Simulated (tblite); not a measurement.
# Geometry relaxation of C4H8F2Si (part 1 of 2)

C4H8F2Si, computed with GFN2-xTB geometry optimisation, gas phase (tblite 0.8.0).

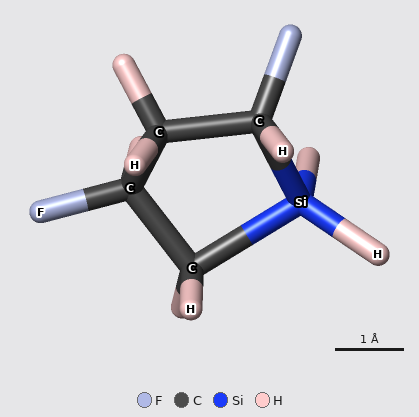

**Figure 1.** The input geometry (stick view, seen at a tilt). Bond lengths as drawn: C–C 1.49 to 1.50 Å, C–F 1.35 to 1.37 Å, C–H 1.09 to 1.13 Å, C–Si 1.88 Å and H–Si 1.44 to 1.46 Å.

**Input file**
```
{"job": {"kind": "relax", "xc": "GFN2-xTB", "basis": "xTB"}, "charge": 0, "multiplicity": 1}
F     -1.477400    -1.929900     0.709500
C     -0.714600    -0.798300     0.585700
C     -1.364600     0.268800    -0.252100
Si     0.050400     1.506700    -0.157000
C      1.356200     0.159100    -0.319500
F      2.482400     0.416500     0.386000
C      0.635600    -1.090100     0.037000
H     -0.588200    -0.337300     1.613100
H     -2.294200     0.658300     0.178800
H     -1.452600    -0.059700    -1.292400
H      0.053800     2.453700    -1.239200
H      0.036500     2.084400     1.185600
H      1.558200     0.103600    -1.416100
H      1.197100    -1.689700     0.803900
H      0.516900    -1.738000    -0.845100
```

The first line tells a small driver script what to run in tblite; the rest is the geometry in Å.

Launch command:
```bash
OMP_NUM_THREADS=1 python <driver script> task.json out
```

**The program's output**
```
step      E/eV     max force
  0    -648.13561    2.729
  1    -648.31123    0.841
  2    -648.36321    0.722
  3    -648.44744    0.540
  4    -648.47249    0.439
  5    -648.48845    0.313
  6    -648.49836    0.307
  7    -648.50789    0.363
  8    -648.51805    0.348
  9    -648.52818    0.265
 10    -648.53493    0.176
 11    -648.53892    0.189
 12    -648.54270    0.155
 13    -648.54706    0.186
 14    -648.55121    0.168
 15    -648.55486    0.201
 16    -648.55847    0.187
 17    -648.56256    0.159
 18    -648.56662    0.185
 19    -648.57000    0.173
 20    -648.57299    0.168
 21    -648.57655    0.182
 22    -648.58156    0.195
 23    -648.58768    0.185
 24    -648.59307    0.155
 25    -648.59672    0.147
 26    -648.60000    0.151
 27    -648.60376    0.151
 28    -648.60733    0.131
 29    -648.61034    0.124
 30    -648.61298    0.148
 31    -648.61568    0.144
 32    -648.61818    0.109
 33    -648.62005    0.103
 34    -648.62148    0.105
 35    -648.62310    0.130
 36    -648.62562    0.164
 37    -648.62962    0.197
 38    -648.63433    0.284
 39    -648.63480    0.218
 40    -648.64117    0.151
 41    -648.64321    0.148
 42    -648.64566    0.144
 43    -648.64764    0.129
 44    -648.65072    0.118
 45    -648.65380    0.127
 46    -648.65628    0.117
 47    -648.65844    0.121
 48    -648.66082    0.117
 49    -648.66302    0.110
 50    -648.66512    0.112
 51    -648.66715    0.118
 52    -648.66897    0.124
 53    -648.67006    0.124
 54    -648.67118    0.110
 55    -648.67200    0.080
 56    -648.67359    0.079
 57    -648.67451    0.096
 58    -648.67592    0.106
 59    -648.67681    0.089
 60    -648.67766    0.068
 61    -648.67838    0.071
 62    -648.67903    0.056
 63    -648.67950    0.061
 64    -648.67991    0.052
 65    -648.68031    0.043
 66    -648.68067    0.049
 67    -648.68093    0.034
 68    -648.68109    0.031
 69    -648.68119    0.022
 70    -648.68126    0.017
 71    -648.68129    0.013
 72    -648.68131    0.008
```

**Trajectory as extended XYZ (Å, eV, eV/Å), 32 of the 73 frames kept, from step=0 to step=72**
```
15
Properties=species:S:1:pos:R:3:forces:R:3 step=0 energy=-648.13561
F    -1.4774   -1.9299    0.7095   -0.0310  -0.1590   0.0610
C    -0.7146   -0.7983    0.5857   -0.7660   0.8960   1.4150
C    -1.3646    0.2688   -0.2521   -0.0080   0.4720  -0.3200
Si    0.0504    1.5067   -0.1570   -0.4970   1.1390   0.4210
C     1.3562    0.1591   -0.3195   -0.5280   0.7190  -1.6350
F     2.4824    0.4165    0.3860    0.7720  -0.2270   0.2000
C     0.6356   -1.0901    0.0370    0.9210  -2.4950   0.6110
H    -0.5882   -0.3373    1.6131   -0.2860  -0.8120  -0.4560
H    -2.2942    0.6583    0.1788    0.1140  -0.4840  -0.4140
H    -1.4526   -0.0597   -1.2924   -0.5640  -0.0670   0.2830
H     0.0538    2.4537   -1.2392    0.0690   0.3370  -0.2930
H     0.0365    2.0844    1.1856    0.1310   0.1600  -0.0210
H     1.5582    0.1036   -1.4161    0.8280   0.0510   0.6020
H     1.1971   -1.6897    0.8039   -0.2120   0.4140  -0.6540
H     0.5169   -1.7380   -0.8451    0.0570   0.0560   0.2000
15
Properties=species:S:1:pos:R:3:forces:R:3 step=2 energy=-648.36321
F    -1.4801   -1.9326    0.7126   -0.1410   0.0610   0.0970
C    -0.7274   -0.7833    0.6116    0.0710  -0.1700  -0.1950
C    -1.3620    0.2819   -0.2577    0.1480   0.1130   0.0640
Si    0.0362    1.5390   -0.1476   -0.1290   0.4330  -0.0420
C     1.3434    0.1705   -0.3492   -0.1120  -0.0380   0.1360
F     2.4973    0.4088    0.3855   -0.0830  -0.2060  -0.2730
C     0.6488   -1.1333    0.0484   -0.2080   0.2830  -0.0720
H    -0.5971   -0.3590    1.6088   -0.1950  -0.3270   0.3680
H    -2.2935    0.6442    0.1661   -0.1630  -0.2570  -0.2420
H    -1.4705   -0.0628   -1.2847   -0.3900  -0.1000   0.1410
H     0.0559    2.4655   -1.2490    0.0450   0.3500  -0.2460
H     0.0409    2.0913    1.1880    0.1230   0.2840   0.2410
H     1.5867    0.1048   -1.4065    0.7160   0.0120  -0.0920
H     1.1993   -1.6854    0.7937    0.3510  -0.1820   0.1020
H     0.5176   -1.7416   -0.8420   -0.0330  -0.2560   0.0130
15
Properties=species:S:1:pos:R:3:forces:R:3 step=5 energy=-648.48845
F    -1.5012   -1.9270    0.7199   -0.1030   0.0300  -0.1500
C    -0.7281   -0.7890    0.6168   -0.0050  -0.0180   0.0800
C    -1.3530    0.2951   -0.2528   -0.1120  -0.1070   0.1080
Si    0.0219    1.5960   -0.1508    0.1590  -0.2460  -0.1100
C     1.3309    0.1768   -0.3642    0.1050   0.0100  -0.0680
F     2.4950    0.3817    0.3609   -0.0380   0.0060   0.1720
C     0.6450   -1.1360    0.0486    0.0570   0.0770  -0.0700
H    -0.6252   -0.4119    1.6432   -0.0400  -0.1000   0.0500
H    -2.3147    0.6079    0.1356   -0.1320  -0.0160   0.1080
H    -1.5211   -0.0754   -1.2639    0.0470  -0.0410   0.0260
H     0.0621    2.5147   -1.2806    0.0060   0.1160   0.0620
H     0.0591    2.1308    1.2131    0.0830   0.1390  -0.1610
H     1.6783    0.1072   -1.4020    0.0100  -0.0140   0.0080
H     1.2329   -1.6927    0.7871    0.0020   0.1770  -0.1740
H     0.5137   -1.7701   -0.8329   -0.0380  -0.0120   0.1210
15
Properties=species:S:1:pos:R:3:forces:R:3 step=7 energy=-648.50789
F    -1.5135   -1.9235    0.7094    0.0040  -0.0580  -0.1470
C    -0.7273   -0.7932    0.6210   -0.1140   0.0730   0.1110
C    -1.3602    0.2886   -0.2434   -0.0130   0.1240   0.0190
Si    0.0319    1.5874   -0.1615   -0.1160   0.0420   0.0180
C     1.3383    0.1776   -0.3699   -0.0150  -0.0120  -0.0950
F     2.4893    0.3769    0.3686    0.0930   0.0500   0.2410
C     0.6467   -1.1264    0.0428   -0.0570  -0.1500   0.0490
H    -0.6336   -0.4292    1.6554    0.0000  -0.0850  -0.0370
H    -2.3293    0.6000    0.1386    0.0300  -0.0280   0.1050
H    -1.5267   -0.0809   -1.2573    0.0580  -0.0500   0.0770
H     0.0637    2.5328   -1.2813    0.0050  -0.0370   0.1620
H     0.0693    2.1497    1.2057    0.0870   0.0130  -0.3520
H     1.6966    0.1065   -1.4010    0.0250  -0.0310  -0.0780
H     1.2406   -1.6810    0.7735    0.0550   0.1310  -0.0500
H     0.5096   -1.7772   -0.8224   -0.0400   0.0190  -0.0240
15
Properties=species:S:1:pos:R:3:forces:R:3 step=9 energy=-648.52818
F    -1.5276   -1.9234    0.6855    0.0810  -0.0770  -0.0980
C    -0.7332   -0.7952    0.6293   -0.0490   0.0190  -0.0540
C    -1.3694    0.2886   -0.2302    0.0690   0.1480  -0.0170
Si    0.0361    1.5783   -0.1750   -0.2020   0.1710   0.0090
C     1.3475    0.1769   -0.3795   -0.0750  -0.0250   0.0370
F     2.4851    0.3748    0.3936   -0.0860   0.0250   0.0320
C     0.6429   -1.1205    0.0380   -0.0760  -0.0740   0.0560
H    -0.6432   -0.4547    1.6694    0.0030  -0.0420  -0.0120
H    -2.3445    0.5897    0.1510    0.1320   0.0100   0.0690
H    -1.5282   -0.0909   -1.2433    0.0190  -0.0210   0.1050
H     0.0659    2.5512   -1.2697   -0.0040  -0.0830   0.0890
H     0.0883    2.1735    1.1714    0.0860  -0.0110  -0.2220
H     1.7197    0.1030   -1.4057    0.0670  -0.0400  -0.0010
H     1.2551   -1.6588    0.7562    0.0920  -0.0250   0.1480
H     0.5011   -1.7845   -0.8129   -0.0560   0.0260  -0.1400
15
Properties=species:S:1:pos:R:3:forces:R:3 step=12 energy=-648.54270
F    -1.5289   -1.9297    0.6591    0.0410  -0.0180  -0.0670
C    -0.7383   -0.7966    0.6302    0.0820  -0.0670  -0.0150
C    -1.3698    0.2970   -0.2213    0.0040  -0.1040   0.0420
Si    0.0250    1.5822   -0.1859    0.0730  -0.0600  -0.0550
C     1.3440    0.1754   -0.3829   -0.0660   0.0010   0.0120
F     2.4699    0.3764    0.4113   -0.1410   0.0450  -0.0190
C     0.6380   -1.1234    0.0387    0.0630   0.0100  -0.0200
H    -0.6502   -0.4762    1.6766   -0.0190  -0.0300  -0.0190
H    -2.3424    0.5864    0.1670    0.0390   0.0780   0.0660
H    -1.5282   -0.0985   -1.2254   -0.0340   0.0200  -0.0140
H     0.0663    2.5586   -1.2592   -0.0240   0.0520  -0.1440
H     0.1102    2.1916    1.1338    0.0690   0.0840   0.0920
H     1.7401    0.0965   -1.4039   -0.0120  -0.0280   0.1110
H     1.2697   -1.6468    0.7579   -0.0740  -0.0410   0.0290
H     0.4903   -1.7847   -0.8179   -0.0030   0.0580   0.0010
15
Properties=species:S:1:pos:R:3:forces:R:3 step=14 energy=-648.55121
F    -1.5235   -1.9374    0.6349    0.0000  -0.0450  -0.0280
C    -0.7347   -0.8034    0.6284   -0.0030  -0.0460   0.0590
C    -1.3679    0.2959   -0.2127   -0.0170  -0.0760   0.0250
Si    0.0205    1.5838   -0.1971    0.1180   0.0010   0.0110
C     1.3336    0.1741   -0.3832    0.0400   0.0040  -0.0250
F     2.4455    0.3825    0.4208    0.0260   0.1050   0.1200
C     0.6397   -1.1265    0.0389    0.0190  -0.0050  -0.0120
H    -0.6562   -0.4930    1.6784   -0.0040  -0.0460  -0.0100
H    -2.3337    0.5922    0.1843   -0.0030   0.0500   0.0600
H    -1.5316   -0.1014   -1.2138   -0.0770   0.0250  -0.0640
H     0.0639    2.5657   -1.2655   -0.0360   0.0240  -0.1620
H     0.1318    2.2101    1.1157    0.0460   0.0460   0.0630
H     1.7527    0.0890   -1.3920   -0.0500  -0.0200   0.0020
H     1.2729   -1.6448    0.7651   -0.1220  -0.0340  -0.1080
H     0.4826   -1.7787   -0.8242    0.0640   0.0160   0.0700
15
Properties=species:S:1:pos:R:3:forces:R:3 step=16 energy=-648.55847
F    -1.5194   -1.9480    0.6098   -0.0090  -0.0700   0.0240
C    -0.7324   -0.8132    0.6292   -0.0930   0.0160  -0.0020
C    -1.3673    0.2910   -0.2026    0.0050   0.0940  -0.0300
Si    0.0238    1.5856   -0.2080   -0.0080   0.0900   0.0290
C     1.3285    0.1732   -0.3837    0.1050   0.0270   0.0400
F     2.4239    0.3954    0.4388    0.0960   0.0990   0.1260
C     0.6409   -1.1272    0.0379   -0.0570   0.0210   0.0120
H    -0.6625   -0.5133    1.6814    0.0040  -0.0610   0.0250
H    -2.3264    0.6001    0.2051    0.0270  -0.0030   0.0250
H    -1.5406   -0.1027   -1.2059   -0.0890   0.0450   0.0050
H     0.0591    2.5739   -1.2813   -0.0420  -0.0970  -0.0650
H     0.1561    2.2314    1.1008    0.0230  -0.0240  -0.0400
H     1.7628    0.0804   -1.3821   -0.0050  -0.0080  -0.0760
H     1.2694   -1.6451    0.7641   -0.0360  -0.0800  -0.0810
H     0.4796   -1.7735   -0.8255    0.0800  -0.0500   0.0080
15
Properties=species:S:1:pos:R:3:forces:R:3 step=19 energy=-648.57000
F    -1.5130   -1.9712    0.5782   -0.0160   0.0640   0.0240
C    -0.7387   -0.8253    0.6275    0.0140   0.0420  -0.0730
C    -1.3658    0.2953   -0.1920   -0.0210   0.0740   0.0150
Si    0.0284    1.5971   -0.2206   -0.0570  -0.0600  -0.0280
C     1.3331    0.1770   -0.3767    0.0160   0.0310   0.0650
F     2.4034    0.4277    0.4775    0.0220  -0.0340  -0.0520
C     0.6383   -1.1251    0.0373    0.0280   0.0250  -0.0140
H    -0.6716   -0.5503    1.6871   -0.0330  -0.0410  -0.0100
H    -2.3109    0.6141    0.2385   -0.0250   0.0100   0.0020
H    -1.5673   -0.0948   -1.1938   -0.0490   0.0870   0.0730
H     0.0450    2.5689   -1.3173   -0.0400  -0.1660   0.0250
H     0.1937    2.2580    1.0785   -0.0110  -0.0350  -0.0760
H     1.7759    0.0681   -1.3725    0.0800   0.0580   0.0790
H     1.2575   -1.6607    0.7543    0.0620  -0.0530   0.0280
H     0.4875   -1.7707   -0.8279    0.0300  -0.0020  -0.0570
15
Properties=species:S:1:pos:R:3:forces:R:3 step=21 energy=-648.57655
F    -1.5108   -1.9782    0.5655   -0.0340   0.1200  -0.0370
C    -0.7421   -0.8270    0.6216    0.0940  -0.0220   0.0280
C    -1.3669    0.3047   -0.1861   -0.0570  -0.0930   0.0810
Si    0.0259    1.5989   -0.2275    0.0480  -0.1340   0.0000
C     1.3378    0.1818   -0.3679   -0.0390  -0.0330  -0.0200
F     2.3983    0.4426    0.4944    0.0050  -0.0730  -0.0560
C     0.6392   -1.1237    0.0365    0.0890  -0.0500  -0.0180
H    -0.6782   -0.5716    1.6877   -0.0230   0.0140  -0.0570
H    -2.3047    0.6226    0.2557   -0.0860   0.0500   0.0380
H    -1.5858   -0.0822   -1.1829   -0.0400   0.0680  -0.0130
H     0.0336    2.5494   -1.3345   -0.0370  -0.0790  -0.0550
H     0.2107    2.2665    1.0609   -0.0230   0.0110  -0.0100
H     1.7876    0.0672   -1.3619    0.0830   0.0870   0.1360
H     1.2551   -1.6741    0.7503    0.0070   0.0460  -0.0040
H     0.4958   -1.7691   -0.8338    0.0130   0.0860  -0.0120
15
Properties=species:S:1:pos:R:3:forces:R:3 step=23 energy=-648.58768
F    -1.5109   -1.9838    0.5279   -0.0530   0.0550  -0.1010
C    -0.7416   -0.8349    0.6127    0.0270  -0.0730   0.1160
C    -1.3745    0.3153   -0.1640   -0.0520  -0.1630   0.0700
Si    0.0241    1.5918   -0.2449    0.0960  -0.0500   0.0670
C     1.3438    0.1867   -0.3530   -0.0030  -0.0980  -0.0740
F     2.3819    0.4659    0.5287    0.0120  -0.0950   0.0310
C     0.6462   -1.1235    0.0329    0.0270  -0.0870   0.0140
H    -0.6950   -0.6187    1.6880    0.0540   0.1050  -0.0540
H    -2.2997    0.6425    0.2984   -0.0430   0.0250   0.0800
H    -1.6263   -0.0547   -1.1576   -0.0340   0.0140  -0.0720
H     0.0082    2.5094   -1.3724   -0.0270  -0.0080  -0.1420
H     0.2495    2.2920    1.0160   -0.0480   0.0420   0.0480
H     1.8250    0.0710   -1.3294    0.0700   0.0810   0.0420
H     1.2552   -1.6920    0.7420   -0.0250   0.1260  -0.0280
H     0.5096   -1.7589   -0.8473   -0.0010   0.1260   0.0020
15
Properties=species:S:1:pos:R:3:forces:R:3 step=26 energy=-648.60000
F    -1.5172   -1.9893    0.4645   -0.0290  -0.0710  -0.0200
C    -0.7420   -0.8528    0.6082   -0.0700   0.0110  -0.0630
C    -1.3873    0.3173   -0.1292    0.0580   0.0810  -0.0500
Si    0.0277    1.5799   -0.2644   -0.0300   0.0800  -0.0120
C     1.3533    0.1836   -0.3386    0.0340   0.0320   0.0300
F     2.3566    0.4826    0.5798   -0.0100  -0.1210   0.0900
C     0.6531   -1.1266    0.0292   -0.0790   0.0630  -0.0160
H    -0.7095   -0.6694    1.6870    0.0810   0.0690   0.0330
H    -2.2933    0.6669    0.3647    0.1070  -0.0830   0.0480
H    -1.6804   -0.0207   -1.1264   -0.0090  -0.0360   0.0480
H    -0.0266    2.4563   -1.4323   -0.0030  -0.0850  -0.0370
H     0.2961    2.3327    0.9578   -0.0740   0.0330   0.0420
H     1.8836    0.0821   -1.2867    0.0300  -0.0030  -0.0770
H     1.2578   -1.7003    0.7317    0.0250   0.0270   0.0240
H     0.5236   -1.7342   -0.8671   -0.0310   0.0030  -0.0410
15
Properties=species:S:1:pos:R:3:forces:R:3 step=28 energy=-648.60733
F    -1.5239   -1.9923    0.4431    0.0270  -0.0040   0.0750
C    -0.7469   -0.8584    0.6044    0.0470   0.0690  -0.1010
C    -1.3886    0.3198   -0.1212    0.0540   0.0990  -0.0460
Si    0.0299    1.5791   -0.2663   -0.0220   0.0390  -0.0760
C     1.3605    0.1822   -0.3321   -0.0100   0.1070   0.0540
F     2.3529    0.4705    0.6029   -0.0330  -0.0920   0.0650
C     0.6509   -1.1265    0.0271    0.0050   0.0900  -0.0780
H    -0.7024   -0.6698    1.6835   -0.0040  -0.0460  -0.0070
H    -2.2828    0.6696    0.3926    0.0740  -0.0560   0.0240
H    -1.7009   -0.0079   -1.1164    0.0040  -0.0370   0.0690
H    -0.0410    2.4209   -1.4622    0.0200  -0.0800   0.0300
H     0.2961    2.3447    0.9481   -0.0690   0.0430   0.0210
H     1.9054    0.0926   -1.2763   -0.0320  -0.0460   0.0060
H     1.2582   -1.6977    0.7301   -0.0140  -0.0170  -0.0160
H     0.5282   -1.7188   -0.8792   -0.0450  -0.0700  -0.0200
15
Properties=species:S:1:pos:R:3:forces:R:3 step=30 energy=-648.61298
F    -1.5259   -1.9943    0.4338    0.0770   0.1020   0.0740
C    -0.7477   -0.8580    0.5961    0.0980   0.0380   0.0010
C    -1.3862    0.3274   -0.1187   -0.0010  -0.0250   0.0190
Si    0.0314    1.5822   -0.2699    0.0310   0.0060   0.0020
C     1.3664    0.1879   -0.3233   -0.0200   0.0200   0.0010
F     2.3503    0.4568    0.6255   -0.0450  -0.0380   0.0290
C     0.6503   -1.1223    0.0208    0.0510  -0.0040  -0.0660
H    -0.6963   -0.6717    1.6778   -0.0370  -0.0780  -0.0680
H    -2.2688    0.6698    0.4158    0.0040   0.0100   0.0170
H    -1.7182    0.0019   -1.1065    0.0060  -0.0230   0.0160
H    -0.0520    2.3849   -1.4871    0.0380   0.0010  -0.0030
H     0.2893    2.3544    0.9446   -0.0700   0.0410  -0.0360
H     1.9174    0.0986   -1.2671   -0.0460  -0.0200   0.0890
H     1.2541   -1.6992    0.7263   -0.0500   0.0140  -0.0830
H     0.5313   -1.7106   -0.8900   -0.0360  -0.0450   0.0080
15
Properties=species:S:1:pos:R:3:forces:R:3 step=33 energy=-648.62005
F    -1.5193   -1.9922    0.3962    0.0190   0.0110   0.0020
C    -0.7398   -0.8615    0.5827   -0.0330  -0.0190   0.0590
C    -1.3865    0.3386   -0.0963    0.0010  -0.0270   0.0310
Si    0.0345    1.5856   -0.2882    0.0030  -0.0120   0.0440
C     1.3734    0.1960   -0.3061   -0.0010  -0.0690  -0.0010
F     2.3202    0.4467    0.6852   -0.0430   0.0300  -0.0080
C     0.6542   -1.1170    0.0028   -0.0390  -0.0520   0.0130
H    -0.7018   -0.7159    1.6682    0.0590   0.0160   0.0190
H    -2.2448    0.6799    0.4784    0.0080   0.0300  -0.0220
H    -1.7602    0.0197   -1.0713    0.0100   0.0120   0.0040
H    -0.0720    2.3283   -1.5395    0.0620   0.0440  -0.0220
H     0.3010    2.3987    0.8984   -0.0760   0.0320  -0.0620
H     1.9563    0.1024   -1.2274    0.0110   0.0430   0.0330
H     1.2490   -1.7020    0.7062    0.0180  -0.0480  -0.0680
H     0.5313   -1.6993   -0.9113    0.0010   0.0100  -0.0210
15
Properties=species:S:1:pos:R:3:forces:R:3 step=35 energy=-648.62310
F    -1.5145   -1.9915    0.3720   -0.0620  -0.0820   0.0130
C    -0.7373   -0.8664    0.5816   -0.0420  -0.0250  -0.0010
C    -1.3871    0.3409   -0.0802    0.0200   0.0360  -0.0090
Si    0.0351    1.5852   -0.2978   -0.0220  -0.0130  -0.0510
C     1.3738    0.1938   -0.2995   -0.0140   0.0170   0.0290
F     2.2958    0.4464    0.7151   -0.0230   0.0310   0.0030
C     0.6532   -1.1188   -0.0051   -0.0260   0.0020   0.0140
H    -0.7026   -0.7420    1.6677    0.0810   0.0380   0.0770
H    -2.2337    0.6874    0.5092    0.0160   0.0170  -0.0310
H    -1.7777    0.0259   -1.0507    0.0090   0.0260   0.0260
H    -0.0749    2.3124   -1.5624    0.0630  -0.0050   0.0270
H     0.3074    2.4284    0.8636   -0.0670   0.0330  -0.0200
H     1.9794    0.1046   -1.2043    0.0240   0.0350  -0.0190
H     1.2511   -1.7045    0.6917    0.0420  -0.1210  -0.0240
H     0.5276   -1.6937   -0.9228    0.0020   0.0130  -0.0350
15
Properties=species:S:1:pos:R:3:forces:R:3 step=37 energy=-648.62962
F    -1.5090   -1.9953    0.3330   -0.1490  -0.1050   0.0750
C    -0.7352   -0.8774    0.5802    0.0240  -0.0380  -0.0570
C    -1.3852    0.3480   -0.0501    0.0020   0.0320  -0.0380
Si    0.0361    1.5833   -0.3176   -0.0300   0.0150  -0.1580
C     1.3741    0.1906   -0.2813    0.0000   0.1260   0.0310
F     2.2474    0.4462    0.7759   -0.0050   0.0110   0.0190
C     0.6497   -1.1247   -0.0208    0.0810   0.0510  -0.0090
H    -0.6902   -0.7840    1.6697    0.0410   0.0240   0.0460
H    -2.2066    0.7065    0.5669    0.0100   0.0000  -0.0240
H    -1.8127    0.0448   -1.0094    0.0100   0.0250   0.0450
H    -0.0724    2.2709   -1.6108    0.0600  -0.0670   0.0970
H     0.3000    2.4880    0.7962   -0.0400   0.0160   0.0190
H     2.0226    0.1169   -1.1571    0.0070  -0.0010  -0.0310
H     1.2545   -1.7269    0.6553    0.0130  -0.1450   0.0080
H     0.5225   -1.6790   -0.9519   -0.0230   0.0570  -0.0210
```

The GFN2-xTB geometry optimisation behind this (15 atoms in its input) needed 0.72 s of wall time on one thread of Arm Neoverse N1, with a peak memory of 0.18 GiB. The host was shared with other jobs.
